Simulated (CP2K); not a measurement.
# The network of 70SiO₂–30Al₂O₃ (mol %) glass

A 70SiO₂–30Al₂O₃ (mol %) glass at 2.55 g/cm³. 72 atoms were held at 4000 K as a melt, then quenched to 300 K at 60 K/ps, with the pair potential of Pedone and co-workers (2006). After that cell and atoms were relaxed with PBE in CP2K.

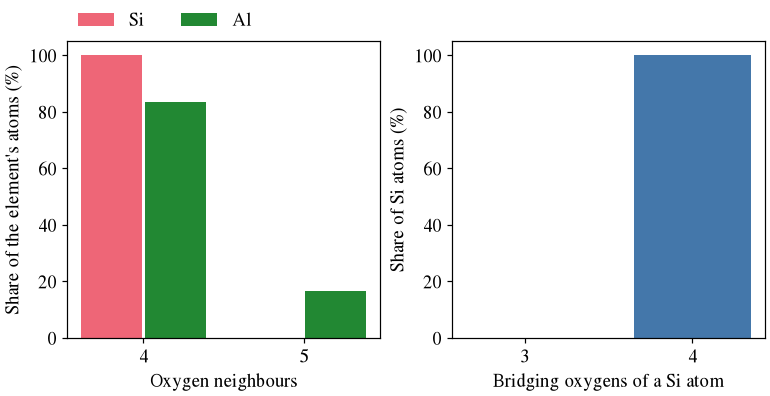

All 14 Si atoms have four oxygen neighbours. Of the 12 Al atoms 10 have four oxygen neighbours and 2 have five. An oxygen bridges where it is bound to two or more Si or Al atoms: all 46 oxygens do. On average a Si atom has 4.00 bridging oxygens. Of the 69 pairs of neighbouring units (each a Si or Al atom with its oxygens), 64 share a corner and 5 an edge.

Values given without a source come from calculations.

Measured cost: 12 min on 8 MPI ranks of AMD EPYC 7R32 (Zen 2), shared host (CP2K, relaxation, PBE, Al6Si7O23, 72 atoms, k-mesh 1×1×1, basis DZVP-MOLOPT-SR-GTH).
